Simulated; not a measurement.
# B4F3: one candidate of a structure search, part 3 of 3

Where does this trial cell of B4F3 go when cell and atoms are let free?

DFT PBE, scalar-relativistic, plane waves, PAW.

### 5 Spin check on a coarse mesh

input.yaml reads:

```yaml
crystal:
  lattice:
    - [4.9957390181, 0.0, 0.0]
    - [0.0, 4.9957390181, 0.0]
    - [0.0, 0.0, 2.8915342911]
  atoms:
    - { symbol: B, position: [0.6622576405, 0.6622576405, 0.0] }
    - { symbol: B, position: [0.6622576405, 0.3377423595, 0.0] }
    - { symbol: B, position: [0.3377423595, 0.6622576405, 0.0] }
    - { symbol: B, position: [0.3377423595, 0.3377423595, 0.0] }
    - { symbol: F, position: [0.0, 0.0, 0.5], spin: 1.0 }
    - { symbol: F, position: [0.0, 0.5, 0.5], spin: 1.0 }
    - { symbol: F, position: [0.5, 0.0, 0.5], spin: 1.0 }
basis:
  ecutwfc: 420
kpoints:
  mp_grid: { grid: [4, 4, 6] }
hamiltonian:
  xc: pbe
scf:
  occupations: { method: gaussian, width: 0.1 }
  lower_state_search: "off"
output:
  forces: true
  stress: true
  eigenvalues: true
  populations: true
magnetization:
  spin_polarized: true
```

On the command line:

```bash
$ dft run input.yaml --threads 1 --pin off --max-ram 2048MiB --backend cpu --events-out ev --progress --plain --runs-dir out
```

The program printed, shortened:

```text
[...]
SCF converged after 20 iterations
Magnetization: 0.0000 μB (16.5000 up, 16.5000 down)
Absolute magnetization: 0.0000 μB (∫|ρ↑−ρ↓|, with the PAW one-centre terms)
Spin contamination: 0.0000 ħ² per cell (⟨S²⟩ above its minimum at these occupations)
[...]
Free energy (F): -3033.592386 eV
[...]
E sigma→0 (E₀):  -3033.586325 eV
Entropy (-TS):   -0.012122 eV (-1.732 meV/atom)
Fermi energy:    4.112476 eV
[...]
  P = ⅓ Tr σ = 0.2151 GPa (2.151 kbar)
--- Band table (eV; the first three rows and the last of 48) ---
[... band rows left out ...]
[...]
--- Löwdin populations: 7 sites ---
  site symbol       q [e]    m [muB]
     0      B      2.6728     0.0000
     1      B      2.6728     0.0000
     2      B      2.6728     0.0000
     3      B      2.6728     0.0000
     4      F      7.4524    -0.0000
     5      F      7.3070    -0.0000
     6      F      7.3070    -0.0000
  spilling = 0.007351 (of n_electrons = 33.000000)
```

Run time: 13 s. Hardware: 1 thread of Arm Neoverse V1, shared host; peak memory 0.34 GiB.

Site by site:

```tsv
atom	Löwdin electrons
B1	2.67
B2	2.67
B3	2.67
B4	2.67
F5	7.45
F6	7.31
F7	7.31
```

The Löwdin counts miss 0.24 of the 33 electrons, which the atomic orbitals do not span, so they are no charges.

The same cell is solved with trial moments on F. The largest site moment that stays is 0.00 μB and the cell's total 0.00 μB. The workflow keeps spin only above 0.25 μB on a site, so the next run goes without spin.

### 6 Final relaxation

The end of the coarse run is made exact in the group found at a tolerance of 0.06 Å and reduced to its primitive cell.

input.yaml reads:

```yaml
crystal:
  lattice:
    - [4.9957390181, 0.0, 0.0]
    - [0.0, 4.9957390181, 0.0]
    - [0.0, 0.0, 2.8915342911]
  atoms:
    - { symbol: B, position: [0.6622576405, 0.6622576405, 0.0] }
    - { symbol: B, position: [0.6622576405, 0.3377423595, 0.0] }
    - { symbol: B, position: [0.3377423595, 0.6622576405, 0.0] }
    - { symbol: B, position: [0.3377423595, 0.3377423595, 0.0] }
    - { symbol: F, position: [0.0, 0.0, 0.5] }
    - { symbol: F, position: [0.0, 0.5, 0.5] }
    - { symbol: F, position: [0.5, 0.0, 0.5] }
basis:
  ecutwfc: 420
kpoints:
  mp_grid: { grid: [8, 8, 14] }
hamiltonian:
  xc: pbe
scf:
  occupations: { method: gaussian, width: 0.1 }
output:
  forces: true
  stress: true
  eigenvalues: true
  write_density: true
  write_potential: true
  elf: true
  volumetric_format: npy
relax:
  adjacent_minimum: "off"
  f_tol: 0.01
  max_steps: 80
  cell: { stress_tol: 0.05 }
```

On the command line:

```bash
$ dft run input.yaml --threads 1 --pin off --max-ram 2048MiB --backend cpu --events-out ev --progress --plain --runs-dir out
```

The program printed:

```text
Warning: RAYON_NUM_THREADS=1 ignored (pool sized by the plan → 1); use --threads N
[... 9 set-up lines as earlier in the session ...]
Crystal: 7 atoms, lattice volume = 72.165 Å³
Basis set: ecut = 420 eV, 1413 PW (Γ), exchange–correlation on 72×72×40 points (8 copies of the dense FFT grid, shifted against one another)
Bands: 24, of which v1, the nominal top of the filled ones, is band 17 counted from 1 (16 counted from 0)
[... 1 set-up line as earlier in the session ...]
Space group: P4/mmm (ITA 123), of the structure as read, at distance tolerance 4.2e-5 Å
k-points: 120 of 896
[... 8 set-up lines as earlier in the session ...]
SCF iter   1: F=—  HF=-3033.752075 eV  |F-HF|=—  |Δ(HF+E_count)|=         —  Δρ=2.70e-2  dr2=4.50e-1  ethr=1.77e-3  ⟨swp⟩=5.9  Hψ=13639  notcnv=0
preconditioner: auto → Kerker (q_TF=auto, 2.395 Å⁻¹)  [metal: Δε(μ)=0.034 eV  Ē_g=10.538 eV  σ=0.100 eV  W_gap=0.19  n_scr=10 (ndim 8)  ℏωp=25.1 eV  f_vac=0.000  D(μ)=1.46/eV (n_scr^D=8)]
SCF iter   2: F=—  HF=-3033.684270 eV  |F-HF|=—  |Δ(HF+E_count)|=   6.78e-2  Δρ=1.43e-2  dr2=1.60e-1  ethr=1.36e-3  ⟨swp⟩=2.0  Hψ=4299  notcnv=0  defer=3
SCF iter   3: F=—  HF=-3033.650517 eV  |F-HF|=—  |Δ(HF+E_count)|=   3.38e-2  Δρ=2.09e-3  dr2=9.87e-3  ethr=4.84e-4  ⟨swp⟩=2.6  Hψ=4415  notcnv=0  defer=23
SCF iter   4: F=—  HF=-3033.648615 eV  |F-HF|=—  |Δ(HF+E_count)|=   1.90e-3  Δρ=9.75e-4  dr2=2.03e-3  ethr=2.99e-5  ⟨swp⟩=1.0  Hψ=3561  notcnv=0  defer=93
SCF iter   5: F=—  HF=-3033.648366 eV  |F-HF|=—  |Δ(HF+E_count)|=   2.49e-4  Δρ=3.03e-4  dr2=1.04e-4  ethr=6.14e-6  ⟨swp⟩=2.0  Hψ=4470  notcnv=0  defer=103
SCF iter   6: F=—  HF=-3033.648387 eV  |F-HF|=—  |Δ(HF+E_count)|=   2.14e-5  Δρ=9.18e-5  dr2=9.57e-6  ethr=3.15e-7  ⟨swp⟩=2.9  Hψ=4689  notcnv=0  defer=115
SCF iter   7: F=—  HF=-3033.647912 eV  |F-HF|=—  |Δ(HF+E_count)|=   4.76e-4  Δρ=2.46e-5  dr2=5.04e-7  ethr=2.90e-8  ⟨swp⟩=2.0  Hψ=4382  notcnv=0  defer=115
SCF iter   8: F=-3033.647912 eV  HF=-3033.647912 eV  |F-HF|=9.55e-9  |Δ(HF+E_count)|=   2.88e-7  Δρ=5.11e-6  dr2=2.04e-8  ethr=3.03e-10  ⟨swp⟩=12.8  Hψ=19253  notcnv=0
SCF 1 converged in 8 iterations: F = -3033.647912 eV  dr2 = 2.04e-8
relax step   1: F+E_penalty+E_count = -3033.64791194 eV  Δ(F+E_penalty+E_count) = +0.000e0 eV  max|allowed force component| = 7.116e-2 eV/Å  Δτ_max = 0.0000 Å  P = +0.039 GPa  Ω = 72.165 Å³  (8 SCF iters, dr2 threshold 1.00e-7 eV, accepted)
Crystal: 7 atoms, lattice volume = 71.936 Å³
[... 2 set-up lines as earlier in the session ...]
iter 1 solved again at ethr=5.13e-6 eV; its pass at ethr=3.10e-3 eV (dr2=1.69e-3 eV) is discarded
SCF iter   1: F=—  HF=-3033.650497 eV  |F-HF|=—  |Δ(HF+E_count)|=         —  Δρ=1.54e-3  dr2=1.67e-3  ethr=5.13e-6  ⟨swp⟩=1.9  Hψ=15520  notcnv=0
preconditioner: auto → Kerker (q_TF=auto, 2.396 Å⁻¹)  [metal: Δε(μ)=0.037 eV  Ē_g=10.484 eV  σ=0.100 eV  W_gap=0.20  n_scr=10 (ndim 8)  ℏωp=25.2 eV  f_vac=0.000  D(μ)=1.69/eV (n_scr^D=8)]
SCF iter   2: F=—  HF=-3033.650332 eV  |F-HF|=—  |Δ(HF+E_count)|=   1.65e-4  Δρ=8.42e-4  dr2=6.69e-4  ethr=5.06e-6  ⟨swp⟩=1.0  Hψ=2880  notcnv=0
SCF iter   3: F=—  HF=-3033.650211 eV  |F-HF|=—  |Δ(HF+E_count)|=   1.21e-4  Δρ=1.79e-4  dr2=8.35e-5  ethr=2.03e-6  ⟨swp⟩=1.1  Hψ=2888  notcnv=0
SCF iter   4: F=—  HF=-3033.649755 eV  |F-HF|=—  |Δ(HF+E_count)|=   4.56e-4  Δρ=7.77e-5  dr2=1.09e-5  ethr=2.53e-7  ⟨swp⟩=1.9  Hψ=3742  notcnv=0
SCF iter   5: F=—  HF=-3033.649754 eV  |F-HF|=—  |Δ(HF+E_count)|=   7.92e-7  Δρ=2.08e-5  dr2=3.47e-7  ethr=3.30e-8  ⟨swp⟩=2.2  Hψ=4493  notcnv=0
SCF iter   6: F=-3033.649754 eV  HF=-3033.649754 eV  |F-HF|=9.25e-10  |Δ(HF+E_count)|=   1.79e-7  Δρ=6.17e-6  dr2=2.26e-8  ethr=9.59e-10  ⟨swp⟩=9.8  Hψ=18938  notcnv=0
SCF 2 converged in 6 iterations: F = -3033.649754 eV  dr2 = 2.26e-8
relax step   2: F+E_penalty+E_count = -3033.64975411 eV  Δ(F+E_penalty+E_count) = -1.842e-3 eV  max|allowed force component| = 1.178e-2 eV/Å  Δτ_max = 0.0056 Å  P = +0.205 GPa  Ω = 71.936 Å³  energy of the carried Pulay correction = +9.304e-4 eV  (6 SCF iters, dr2 threshold 3.16e-7 eV, accepted)
Crystal: 7 atoms, lattice volume = 72.027 Å³
iter 1 solved again at ethr=6.78e-7 eV; its pass at ethr=3.10e-3 eV (dr2=2.24e-4 eV) is discarded
SCF iter   1: F=—  HF=-3033.650029 eV  |F-HF|=—  |Δ(HF+E_count)|=         —  Δρ=4.53e-4  dr2=2.34e-4  ethr=6.78e-7  ⟨swp⟩=2.2  Hψ=14412  notcnv=0
preconditioner: auto → Kerker (q_TF=auto, 2.395 Å⁻¹)  [metal: Δε(μ)=0.034 eV  Ē_g=10.491 eV  σ=0.100 eV  W_gap=0.19  n_scr=10 (ndim 8)  ℏωp=25.1 eV  f_vac=0.000  D(μ)=1.71/eV (n_scr^D=8)]
SCF iter   2: F=—  HF=-3033.649554 eV  |F-HF|=—  |Δ(HF+E_count)|=   4.75e-4  Δρ=2.52e-4  dr2=9.96e-5  ethr=6.78e-7  ⟨swp⟩=1.0  Hψ=2880  notcnv=0
SCF iter   3: F=—  HF=-3033.649532 eV  |F-HF|=—  |Δ(HF+E_count)|=   2.22e-5  Δρ=7.47e-5  dr2=9.91e-6  ethr=3.02e-7  ⟨swp⟩=1.0  Hψ=2884  notcnv=0
SCF iter   4: F=—  HF=-3033.649530 eV  |F-HF|=—  |Δ(HF+E_count)|=   1.60e-6  Δρ=3.23e-5  dr2=1.41e-6  ethr=3.00e-8  ⟨swp⟩=1.1  Hψ=2896  notcnv=0
iter 5 did not close the SCF: its close was put off for the readings that it lacked (scf_convergence_deferred on its scf_iter line)
SCF iter   5: F=-3033.649530 eV  HF=-3033.649530 eV  |F-HF|=6.79e-9  |Δ(HF+E_count)|=   8.87e-8  Δρ=8.59e-6  dr2=6.13e-8  ethr=4.27e-9  ⟨swp⟩=2.0  Hψ=4538  notcnv=0
SCF iter   6: F=-3033.649530 eV  HF=-3033.649530 eV  |F-HF|=7.27e-10  |Δ(HF+E_count)|=   2.79e-8  Δρ=2.22e-6  dr2=4.30e-9  ethr=1.86e-10  ⟨swp⟩=6.3  Hψ=17675  notcnv=0
SCF 3 converged in 6 iterations: F = -3033.649530 eV  dr2 = 4.30e-9
relax step   3: F+E_penalty+E_count = -3033.64953003 eV  Δ(F+E_penalty+E_count) = +2.241e-4 eV  max|allowed force component| = 9.274e-3 eV/Å  Δτ_max = 0.0010 Å  P = +0.061 GPa  Ω = 72.027 Å³  energy of the carried Pulay correction = +5.608e-4 eV  (6 SCF iters, dr2 threshold 2.41e-7 eV, accepted)
Crystal: 7 atoms, lattice volume = 72.047 Å³
iter 1 solved again at ethr=7.04e-8 eV; its pass at ethr=3.10e-3 eV (dr2=2.32e-5 eV) is discarded
SCF iter   1: F=—  HF=-3033.649917 eV  |F-HF|=—  |Δ(HF+E_count)|=         —  Δρ=1.38e-4  dr2=2.42e-5  ethr=7.04e-8  ⟨swp⟩=1.1  Hψ=12896  notcnv=0
preconditioner: auto → Kerker (q_TF=auto, 2.395 Å⁻¹)  [metal: Δε(μ)=0.035 eV  Ē_g=10.485 eV  σ=0.100 eV  W_gap=0.19  n_scr=10 (ndim 8)  ℏωp=25.1 eV  f_vac=0.000  D(μ)=1.71/eV (n_scr^D=8)]
SCF iter   2: F=—  HF=-3033.649465 eV  |F-HF|=—  |Δ(HF+E_count)|=   4.53e-4  Δρ=7.39e-5  dr2=9.29e-6  ethr=7.04e-8  ⟨swp⟩=2.0  Hψ=3826  notcnv=0
SCF iter   3: F=—  HF=-3033.649461 eV  |F-HF|=—  |Δ(HF+E_count)|=   3.77e-6  Δρ=2.20e-5  dr2=6.80e-7  ethr=2.81e-8  ⟨swp⟩=2.1  Hψ=3426  notcnv=0
SCF iter   4: F=—  HF=-3033.649461 eV  |F-HF|=—  |Δ(HF+E_count)|=   6.84e-8  Δρ=7.87e-6  dr2=1.16e-7  ethr=2.06e-9  ⟨swp⟩=1.2  Hψ=2903  notcnv=0
iter 5 did not close the SCF: its close was put off for the readings that it lacked (scf_convergence_deferred on its scf_iter line)
SCF iter   5: F=-3033.649461 eV  HF=-3033.649461 eV  |F-HF|=1.40e-9  |Δ(HF+E_count)|=   2.03e-8  Δρ=2.60e-6  dr2=8.76e-9  ethr=3.50e-10  ⟨swp⟩=2.5  Hψ=4485  notcnv=0
SCF iter   6: F=-3033.649461 eV  HF=-3033.649461 eV  |F-HF|=3.55e-11  |Δ(HF+E_count)|=   1.35e-9  Δρ=9.93e-7  dr2=1.00e-9  ethr=2.65e-11  ⟨swp⟩=5.6  Hψ=15593  notcnv=0
SCF 4 converged in 6 iterations: F = -3033.649461 eV  dr2 = 1.00e-9
relax step   4: F+E_penalty+E_count = -3033.64946084 eV  Δ(F+E_penalty+E_count) = +6.918e-5 eV  max|allowed force component| = 1.384e-3 eV/Å  Δτ_max = 0.0001 Å  P = +0.006 GPa  Ω = 72.047 Å³  energy of the carried Pulay correction = +4.807e-4 eV  (6 SCF iters, dr2 threshold 1.99e-8 eV, accepted)
Initial wavefunctions: pseudopotential atomic-orbital guess (no wavefunctions were taken with the density)
iter 1 solved again at ethr=1.84e-8 eV; its pass at ethr=3.10e-3 eV (dr2=6.08e-6 eV) is discarded
SCF iter   1: F=—  HF=-3033.649376 eV  |F-HF|=—  |Δ(HF+E_count)|=         —  Δρ=3.88e-5  dr2=1.57e-7  ethr=1.84e-8  ⟨swp⟩=4.0  Hψ=21920  notcnv=0
preconditioner: auto → Kerker (q_TF=auto, 2.395 Å⁻¹)  [metal: Δε(μ)=0.035 eV  Ē_g=10.484 eV  σ=0.100 eV  W_gap=0.19  n_scr=10 (ndim 8)  ℏωp=25.1 eV  f_vac=0.000  D(μ)=1.71/eV (n_scr^D=8)]
SCF iter   2: F=—  HF=-3033.648926 eV  |F-HF|=—  |Δ(HF+E_count)|=   4.50e-4  Δρ=2.16e-5  dr2=4.61e-8  ethr=4.76e-10  ⟨swp⟩=2.8  Hψ=5178  notcnv=0
SCF iter   3: F=—  HF=-3033.648926 eV  |F-HF|=—  |Δ(HF+E_count)|=   2.89e-7  Δρ=6.75e-6  dr2=4.10e-9  ethr=1.40e-10  ⟨swp⟩=2.0  Hψ=4469  notcnv=0
SCF iter   4: F=—  HF=-3033.648926 eV  |F-HF|=—  |Δ(HF+E_count)|=   3.73e-8  Δρ=6.74e-7  dr2=2.80e-10  ethr=1.24e-11  ⟨swp⟩=2.0  Hψ=4813  notcnv=0
SCF iter   5: F=—  HF=-3033.648926 eV  |F-HF|=—  |Δ(HF+E_count)|=  1.10e-10  Δρ=2.29e-7  dr2=7.15e-11  ethr=1.00e-12  ⟨swp⟩=1.9  Hψ=3769  notcnv=0
SCF iter   6: F=-3033.648926 eV  HF=-3033.648926 eV  |F-HF|=7.28e-12  |Δ(HF+E_count)|=  9.09e-13  Δρ=8.24e-8  dr2=1.15e-11  ethr=1.00e-12  ⟨swp⟩=6.1  Hψ=12510  notcnv=0
SCF 5 converged in 6 iterations: F = -3033.648926 eV  dr2 = 1.15e-11
relax step   5: F+E_penalty+E_count = -3033.64892614 eV  Δ(F+E_penalty+E_count) = +5.347e-4 eV  max|allowed force component| = 1.381e-3 eV/Å  Δτ_max = 0.0000 Å  P = -0.009 GPa  Ω = 72.047 Å³  stress off target by 1.81e-2 GPa  SCF on the basis re-selected at this cell (its energy is not comparable with the rows above)  (6 SCF iters)
basis re-selected at this cell: Δ(F+E_penalty+E_count) = +5.347e-4 eV, ΔP = -0.015 GPa vs the last step (what re-selecting the basis moved, of the pressure what is left beyond the Pulay correction that the steps carried, after the strain that the cell walked since its last selection, with what the two solves' SCF thresholds leave and, on support functions, any second-order correction that the steps lacked; it is no measure of the basis error at this ecutwfc). This SCF's stress stands 1.81e-2 GPa from its target on what of the cell is left free (relax.cell.stress_tol is 5.00e-2 GPa) and its largest allowed force component is 1.38e-3 eV/Å (relax.f_tol is 1.00e-2 eV/Å): within both
SCF converged after 6 iterations
Free energy (F): -3033.648926 eV
Harris-Foulkes:  -3033.648926 eV  (|F-HF|=7.28e-12)
Internal energy: -3033.640392 eV  (E = F + TS)
E sigma→0 (E₀):  -3033.644659 eV
Entropy (-TS):   -0.008534 eV (-1.219 meV/atom)
Fermi energy:    4.128052 eV
--- Per-component energies (eV) ---
  E_band       = -110.140968
  E_kinetic    = 779.930297
  E_local      = -1920.856668  (includes V_loc(G=0)·N_el)
  E_nonlocal   = 273.735445
  E_hartree    = 702.809244
  E_xc         = -355.707731
  E_vxc        = -443.177379  (∫ρ·V_xc dr)
  E_paw        = -912.839424  (= ΣΔE_a)
  E_vpaw       = -205.397161  (= ΣTr[D̂ρ^β])
  E_aug_tail   = 0.006053  (compensation charges beyond the density's cutoff)
  E_ewald      = -1600.717609
  E_smearing   = -0.008534  (= −TS)
  E_closure    = 0.000000  (closes the sum)
  Σ components = -3033.648926   (vs F -3033.648926, Δ=0.00e0)
--- Forces (eV/Å), atoms counted from 1 ---
  atom   1  B      0.00138107     0.00138107     0.00000000
  atom   2  B      0.00138107    -0.00138107     0.00000000
  atom   3  B     -0.00138107     0.00138107     0.00000000
  atom   4  B     -0.00138107    -0.00138107     0.00000000
  atom   5  F      0.00000000     0.00000000     0.00000000
  atom   6  F      0.00000000     0.00000000     0.00000000
  atom   7  F      0.00000000     0.00000000     0.00000000
  max |Σ_I F_I| component: 8.67e-19 eV/Å
--- Stress (GPa, compression-positive) ---
       -0.004174       0.000000       0.000000
        0.000000      -0.004174       0.000000
        0.000000       0.000000      -0.018116
  P = ⅓ Tr σ = -0.0088 GPa (-0.088 kbar)
--- Band table (eV; the first three rows and the last of 120) ---
  k-point 0: bands = ["-18.7126", "-18.5036", "-16.6323", "-7.6405", "-3.6377", "-3.6377", "-0.7606", "-0.7606", "0.2369", "0.7079", "1.9198", "2.3340", "2.5916", "2.6679", "2.6679", "2.7285", "2.7285", "4.2690", "5.6637", "7.3397", "7.3397", "9.2717", "9.2717", "13.6339"]
  k-point 1: bands = ["-18.6993", "-18.4925", "-16.6241", "-7.6060", "-3.5748", "-3.5748", "-0.7305", "-0.7305", "0.0538", "0.3648", "2.2555", "2.2600", "2.6446", "2.6446", "2.6850", "2.6850", "2.7164", "4.3274", "5.4066", "7.3057", "7.3057", "9.0819", "9.0819", "13.3793"]
  k-point 2: bands = ["-18.6619", "-18.4612", "-16.6011", "-7.5071", "-3.3873", "-3.3873", "-0.6437", "-0.6437", "-0.3631", "-0.2432", "2.0651", "2.4252", "2.4252", "2.6972", "2.6972", "2.8448", "2.8491", "4.5006", "4.9251", "7.2059", "7.2059", "8.6226", "8.6226", "12.7173"]
  k-point 119: bands = ["-18.3211", "-18.3211", "-16.5570", "-6.4963", "-3.0955", "-3.0955", "-2.6160", "0.0468", "0.0582", "0.5110", "0.6200", "1.7931", "1.7931", "2.5516", "2.5775", "2.5775", "3.3659", "4.4491", "5.2969", "5.3518", "5.3518", "7.3730", "7.3730", "10.1590"]
--- Relaxed structure (4 steps of the walk, 4 accepted, 1 SCFs on fresh bases) ---
  F+E_penalty+E_count = -3033.64892614 eV   max|allowed force component| = 1.381e-3 eV/Å   (the final SCF, on the basis selected at the relaxed cell)
  cell:  # Å, volume = 72.0467 Å³
    - [4.983191204115477, 3.610918143356168e-36, 0.0]
    - [3.610918143356168e-36, 4.983191204115477, 0.0]
    - [0.0, 0.0, 2.901342885506487]
  atoms:
    - { symbol: B, position: [0.6629328558810914, 0.6629328558810914, 0.0] }
    - { symbol: B, position: [0.6629328558810914, 0.33706714411890853, 0.0] }
    - { symbol: B, position: [0.33706714411890853, 0.6629328558810914, 0.0] }
    - { symbol: B, position: [0.33706714411890853, 0.33706714411890853, 0.0] }
    - { symbol: F, position: [-5.813179894892145e-21, -3.8754532632614737e-22, 0.5] }
    - { symbol: F, position: [-5.813179894892237e-21, 0.5, 0.5] }
    - { symbol: F, position: [0.5, -3.875453263261468e-22, 0.5] }
```

Run time: 67 s. Hardware: 1 thread of Arm Neoverse V1, shared host; peak memory 0.44 GiB.

The steps of the relaxation:

```
step  E - E(step 1) (eV/cell)  largest force component (eV/Å)  pressure (GPa)  volume (Å³)
   1                   0.0000                          0.0712            0.04        72.17
   2                  -0.0018                          0.0118            0.20        71.94
   3                  -0.0016                          0.0093            0.06        72.03
   4                  -0.0015                          0.0014            0.01        72.05
   5                  -0.0010                          0.0014           -0.01        72.05
```

Step 1 is the start. Step 5 repeats the geometry before it on a plane-wave basis chosen anew for that cell, so its energy need not be comparable with the rows above.

|  | before | after | change |
| --- | --- | --- | --- |
| a (Å) | 4.996 | 4.983 | -0.3 % |
| b (Å) | 4.996 | 4.983 | -0.3 % |
| c (Å) | 2.892 | 2.901 | +0.3 % |
| volume (Å³/atom) | 10.31 | 10.29 | -0.2 % |
| shortest distance (Å) | 1.621 | 1.624 | +0.2 % |
| space group (0.01 Å) | P4/mmm | P4/mmm | same |

The run keeps the 16 symmetry operations of the start, so it could not have lowered the symmetry.

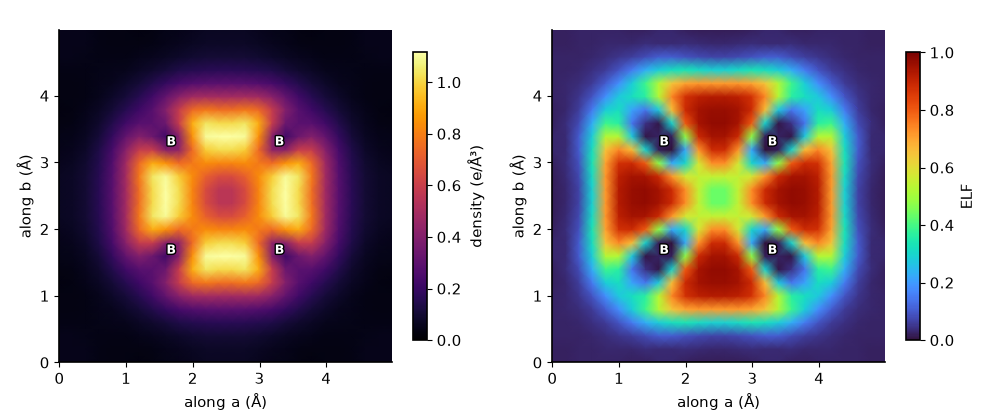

Density (left) and ELF (right) in a lattice plane of the grid's cell (edges 4.98 and 4.98 Å, at 0.000 of the third edge), which holds B. Only atoms in the plane are labelled. Both are smooth fields of the valence electrons: close to the nuclei they are not physical.

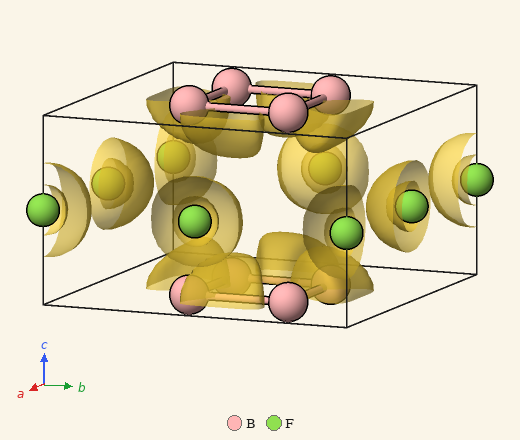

Surface of ELF = 0.76, drawn in one cell.

Outside the cores ELF peaks at 0.97 beside B, off the lines to its neighbours, 0.8 Å from B; 0.82 in the shell around F, 0.6 Å from F.

### 7 What came out

The summary covers parts 1 to 3. Changes of volume or cell count from the first structure of part 1.

| quantity | value |
| --- | --- |
| symmetry at the end (tolerance 0.05 Å) | space group P4/mmm (No. 123) |
| conventional cell | a = 4.983 Å, b = 4.983 Å, c = 2.901 Å, α = 90.00°, β = 90.00°, γ = 90.00° |
| volume | 10.29 Å³/atom |
| energy over the elements (uncorrected; H, N, O, F and Cl as molecules) | +0.97 eV/atom |
| gap on the mesh | none (metal) |

The space group P4/mmm (No. 123) is kept, and the volume per atom grows by 34.0 % from the first guess. The formation energy is positive, so the separate elements lie lower. No finished test with a distortion of lower symmetry is shown, so the end may be a saddle point. A spin-polarised run here lost its starting moments, which speaks against magnetism, though one start doesn't rule it out. Other magnetic orders were not searched.
